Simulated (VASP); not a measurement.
# A VASP study of InP (r2SCAN): structure first, properties next, part 4 of 7

What structure and properties does r2SCAN give InP, and how near are they to the measured ones? Left out of this account: 1 further run (core levels: core levels are not valid at this level). The start is a cell from a database of measured crystal structures.

VASP 6.6.1, plane waves and PAW; the level of theory is named at each step.

So far, gap on the k-mesh (eV): 1.04 in steps 2, 3, 4 and 6. The relaxed cell has a = 5.904 Å (conventional setting).

## 7. Zone-centre phonons (r2SCAN)

Level of this step: r2SCAN; plane waves and PAW (In_d, P) (VASP).

Zone-centre modes test whether the atoms sit at a minimum within this cell. IBRION = 6 takes the force constants from differences of forces between displaced cells, so the forces must be tight.

INCAR reads:

```
SYSTEM = InP
PREC = Accurate
ENCUT = 400
EDIFF = 1E-08
NELM = 100
ISMEAR = 0
SIGMA = 0.05
LREAL = .FALSE.
ALGO = Normal
METAGGA = R2SCAN
LASPH = .TRUE.
NBANDS = 15
LORBIT = 11
LWAVE = .FALSE.
LCHARG = .FALSE.
KPAR = 2
IBRION = 6
NFREE = 2
POTIM = 0.015
ISIF = 2
NSW = 1
```

POSCAR reads:

```
InP
1.0
    0.0000000000      2.9518881636      2.9518881636
    2.9518881636      0.0000000000      2.9518881636
    2.9518881636      2.9518881636      0.0000000000
In P
1 1
Direct
    0.0000000000      0.0000000000      0.0000000000
    0.2500000000      0.2500000000      0.2500000000
```

KPOINTS reads:

```
Automatic mesh
0
Gamma
13 13 13
0 0 0
```

Potentials, in the order of the species: In_d and P (PBE family, release 64).

Command:

```console
mpirun -np 2 vasp_std
```

The program printed:

```text
[... set-up lines as in an earlier step ...]
 entering main loop
       N       E                     dE             d eps       ncg     rms          rms(c)
DAV:   1     0.792725389187E+02    0.79273E+02   -0.74591E+03  2541   0.112E+03
DAV:   2    -0.290006523483E+02   -0.10827E+03   -0.10420E+03  2779   0.282E+02
DAV:   3    -0.357162961286E+02   -0.67156E+01   -0.66868E+01  3290   0.756E+01
DAV:   4    -0.358937817255E+02   -0.17749E+00   -0.17744E+00  3216   0.133E+01
DAV:   5    -0.359031477658E+02   -0.93660E-02   -0.93658E-02  3848   0.251E+00    0.726E+00
DAV:   6    -0.323026353945E+02    0.36005E+01   -0.16819E+00  3185   0.299E+01    0.386E+00
DAV:   7    -0.322870360022E+02    0.15599E-01   -0.26729E-01  3003   0.410E+00    0.242E+00
DAV:   8    -0.322962767823E+02   -0.92408E-02   -0.17374E-02  3388   0.125E+00    0.107E+00
DAV:   9    -0.322977437886E+02   -0.14670E-02   -0.23305E-03  3028   0.395E-01    0.120E-01
DAV:  10    -0.322977544372E+02   -0.10649E-04   -0.36030E-04  3452   0.210E-01    0.153E-01
DAV:  11    -0.322977872993E+02   -0.32862E-04   -0.39420E-05  3619   0.569E-02    0.842E-02
DAV:  12    -0.322977816808E+02    0.56185E-05   -0.42767E-05  3220   0.982E-02    0.614E-02
DAV:  13    -0.322977814019E+02    0.27884E-06   -0.24953E-06  3269   0.115E-02    0.347E-02
DAV:  14    -0.322977814625E+02   -0.60567E-07   -0.13057E-07  3385   0.579E-03    0.198E-02
DAV:  15    -0.322977816073E+02   -0.14484E-06   -0.47635E-07  3353   0.141E-02    0.129E-02
DAV:  16    -0.322977815621E+02    0.45238E-07   -0.41886E-08  3108   0.281E-03    0.727E-03
DAV:  17    -0.322977816137E+02   -0.51675E-07   -0.15055E-08  2247   0.118E-03    0.151E-03
DAV:  18    -0.322977816126E+02    0.11580E-08   -0.29479E-09  1603   0.626E-04
   1 F= -.32297782E+02 E0= -.32297782E+02  d E =-.407640E-14
 Found     2 degrees of freedom:
 Finite differences POTIM= 0.01500 DOF=   2
 bond charge predicted
       N       E                     dE             d eps       ncg     rms          rms(c)
DAV:   1    -0.322911210242E+02    0.66606E-02   -0.12045E+00 12712   0.679E+00    0.305E-01
DAV:   2    -0.322968601334E+02   -0.57391E-02   -0.32732E-02 13838   0.164E+00    0.102E-01
DAV:   3    -0.322968890300E+02   -0.28897E-04   -0.35143E-04 14273   0.172E-01    0.873E-02
DAV:   4    -0.322969001053E+02   -0.11075E-04   -0.27092E-05 15820   0.578E-02    0.562E-02
DAV:   5    -0.322969096964E+02   -0.95912E-05   -0.12400E-05 13365   0.367E-02    0.112E-02
DAV:   6    -0.322969108726E+02   -0.11761E-05   -0.15478E-06 15111   0.126E-02    0.103E-02
DAV:   7    -0.322969109183E+02   -0.45695E-07   -0.72941E-08 14532   0.245E-03    0.619E-03
DAV:   8    -0.322969108611E+02    0.57144E-07   -0.70140E-08 13684   0.443E-03    0.259E-03
DAV:   9    -0.322969108352E+02    0.25930E-07   -0.19888E-08 11395   0.161E-03    0.851E-04
DAV:  10    -0.322969108465E+02   -0.11304E-07   -0.26994E-09  6377   0.922E-04    0.549E-04
DAV:  11    -0.322969108465E+02   -0.14097E-10   -0.11777E-09  6097   0.306E-04
   2 F= -.32296911E+02 E0= -.32296911E+02  d E =-.142553E-12
[...]
3 F= -.32296909E+02 E0= -.32296909E+02  d E =-.142985E-12
[...]
4 F= -.32296898E+02 E0= -.32296898E+02  d E =-.142680E-12
 Finite differences progress:
  Degree of freedom:   2/  2
  Displacement:        1/  2
  Total:               3/  4
 bond charge predicted
       N       E                     dE             d eps       ncg     rms          rms(c)
DAV:   1    -0.322944912199E+02    0.24069E-02   -0.25226E-01 10290   0.216E+00    0.274E-01
DAV:   2    -0.322968517764E+02   -0.23606E-02   -0.19918E-02 13477   0.930E-01    0.836E-02
DAV:   3    -0.322968648286E+02   -0.13052E-04   -0.40035E-04 11989   0.182E-01    0.378E-02
DAV:   4    -0.322968949795E+02   -0.30151E-04   -0.10772E-04 13446   0.933E-02    0.168E-02
DAV:   5    -0.322968994842E+02   -0.45047E-05   -0.16543E-05 12125   0.291E-02    0.817E-03
DAV:   6    -0.322968996481E+02   -0.16384E-06   -0.10933E-06 16226   0.884E-03    0.651E-03
DAV:   7    -0.322968997236E+02   -0.75531E-07   -0.33977E-07 12560   0.474E-03    0.169E-03
DAV:   8    -0.322968997322E+02   -0.85993E-08   -0.69777E-08 14411   0.182E-03
   5 F= -.32296900E+02 E0= -.32296900E+02  d E =-.142709E-12
 Finite differences progress:
  Degree of freedom:   2/  2
  Displacement:        2/  2
  Total:               4/  4
```

Elapsed: 42 min, on 2 MPI ranks of AMD EPYC 7571, shared host; peak memory 0.72 GiB; 78 min of CPU time.

Parts of OUTCAR (step 7):

```text
   k-points           NKPTS =     84   k-points in BZ     NKDIM =     84   number of bands    NBANDS=     15

   NELECT =      18.0000    total number of electrons

 E-fermi :   5.0156

 k-point     1 :       0.0000    0.0000    0.0000
  band No.  band energies     occupation
    ...
      5      -9.6725      2.00000
      6      -7.0750      2.00000
      7       4.7444      2.00000
      8       4.7738      2.00000
      9       4.8016      2.00000
     10       5.8149      0.00000
     11       9.1975      0.00000
     12       9.2138      0.00000
     13       9.2319      0.00000
     14      13.7850      0.00000
    ...

  Total        0.0036597      0.0061512      0.0061512      0.0000000      0.1139600      0.0000000
  in kB        0.1139782      0.1915750      0.1915750      0.0000000      3.5492225      0.0000000
  external PRESSURE =       0.1657094 kB  Pullay stress =       0.0000000 kB

 POSITION                                       TOTAL-FORCE (eV/Angst)
 -----------------------------------------------------------------------------------
      0.00000      0.00000      0.00000        -0.117570      0.000000      0.000000
      1.46094      1.47594      1.47594         0.117570     -0.000000     -0.000000
 -----------------------------------------------------------------------------------
    total drift:                                0.000102      0.000000      0.000000

  FREE ENERGIE OF THE ION-ELECTRON SYSTEM (eV)
  ---------------------------------------------------
  free  energy   TOTEN  =       -32.2968997322 eV

  energy  without entropy=      -32.2968997322  energy(sigma->0) =      -32.29689973

 Eigenvectors and eigenvalues of the dynamical matrix
 ----------------------------------------------------

   1 f  =    8.857462 THz    55.653074 2PiTHz  295.453125 cm-1    36.631502 meV
             X         Y         Z           dx          dy          dz
      0.000000  0.000000  0.000000    -0.459751    0.000000    0.000000
      1.475944  1.475944  1.475944     0.888048    0.000000    0.000000

   2 f  =    8.857462 THz    55.653074 2PiTHz  295.453125 cm-1    36.631502 meV
             X         Y         Z           dx          dy          dz
      0.000000  0.000000  0.000000     0.000000   -0.459751    0.000000
      1.475944  1.475944  1.475944     0.000000    0.888048    0.000000

   3 f  =    8.857462 THz    55.653074 2PiTHz  295.453125 cm-1    36.631502 meV
             X         Y         Z           dx          dy          dz
      0.000000  0.000000  0.000000     0.000000    0.000000   -0.459751
      1.475944  1.475944  1.475944     0.000000    0.000000    0.888048

   4 f/i=    0.011701 THz     0.073520 2PiTHz    0.390306 cm-1     0.048392 meV
             X         Y         Z           dx          dy          dz
      0.000000  0.000000  0.000000    -0.888048    0.000000    0.000000
      1.475944  1.475944  1.475944    -0.459751    0.000000    0.000000

   5 f/i=    0.011701 THz     0.073520 2PiTHz    0.390306 cm-1     0.048392 meV
             X         Y         Z           dx          dy          dz
      0.000000  0.000000  0.000000     0.000000    0.888048    0.000000
      1.475944  1.475944  1.475944     0.000000    0.459751    0.000000

   6 f/i=    0.011701 THz     0.073520 2PiTHz    0.390306 cm-1     0.048392 meV
             X         Y         Z           dx          dy          dz
      0.000000  0.000000  0.000000     0.000000    0.000000    0.888048
      1.475944  1.475944  1.475944     0.000000    0.000000    0.459751

 ELASTIC MODULI CONTR FROM IONIC RELAXATION (kBar)
 Direction    XX          YY          ZZ          XY          YZ          ZX
 --------------------------------------------------------------------------------
 XX          -0.0000     -0.0000     -0.0000     -0.0000     -0.0000      0.0000
 YY          -0.0000     -0.0000     -0.0000     -0.0000     -0.0000     -0.0000
 ZZ          -0.0000     -0.0000     -0.0000     -0.0000     -0.0000      0.0000
 XY          -0.0000     -0.0000     -0.0000   -231.2517      0.0000      0.0000
 YZ          -0.0000     -0.0000     -0.0000      0.0000   -231.2517      0.0000
 ZX           0.0000     -0.0000      0.0000      0.0000      0.0000   -231.2517
 --------------------------------------------------------------------------------

[... 6 parts as in an earlier step ...]

[... 10 further parts left out ...]
```

CONTCAR:

```
InP
   1.00000000000000
     0.0000000000000000    2.9518881636000001    2.9518881636000001
     2.9518881636000001    0.0000000000000000    2.9518881636000001
     2.9518881636000001    2.9518881636000001    0.0000000000000000
  In              P
     1     1
Direct
     0.0000000000000000    0.0000000000000000    0.0000000000000000
     0.2525407466625881    0.2474592533374119    0.2474592533374119
```

The last energy, forces, stress and levels in OUTCAR belong to the last displaced cell, not to the cell of POSCAR.

Numbers from this step:

| Property | Result |
| --- | --- |
| bands | 15 |
| irreducible k-points | 84 |
| pressure of the cell | 0.01039 GPa |
| largest force of the cell | 0 eV/Å |

Transverse limit, no LO-TO splitting. The modes at Γ (shares of kinetic energy by element, %):

| mode | frequency (cm⁻¹) | symmetry | In % | P % |
| --- | --- | --- | --- | --- |
| 1 | -0.4 | acoustic | 79 | 21 |
| 2 | -0.4 | acoustic | 79 | 21 |
| 3 | -0.4 | acoustic | 79 | 21 |
| 4 | 295.5 | T2 | 21 | 79 |
| 5 | 295.5 | T2 | 21 | 79 |
| 6 | 295.5 | T2 | 21 | 79 |

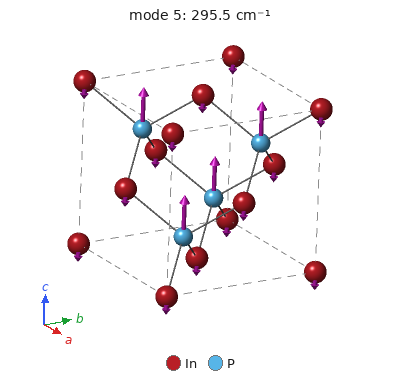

Displacement patterns of mode 5 at Γ; arrows are exaggerated. Bonds to atoms that aren't drawn are left out. Some periodic images of atoms are drawn too.

The three acoustic modes lie within 0.4 cm⁻¹ of zero, and all others are real. By the characters of their eigenvectors the optical modes sort into (cm⁻¹) Raman active: T2 295; infrared active: T2 295.

(Part 4 of 7 ends here.)

[Lines on the potential files, build, host, timing and source positions are cut from VASP's logs without a mark.]

[Logs are printed without paths, hosts, clocks, repeated set-up lines and the standing remarks that a program may print on its own settings, such as how far it seeks lower states.]

[Hosts, paths, dates, database ids (printed as entryN), source tags and the programs' standing remarks are cut or masked in the printed files.]

[A measured line is paired with the nearest computed mode of its activity, which favours agreement.]

[In band tables of VASP the shares of atoms and orbitals are scaled to a sum of 1 inside the atoms' spheres.]
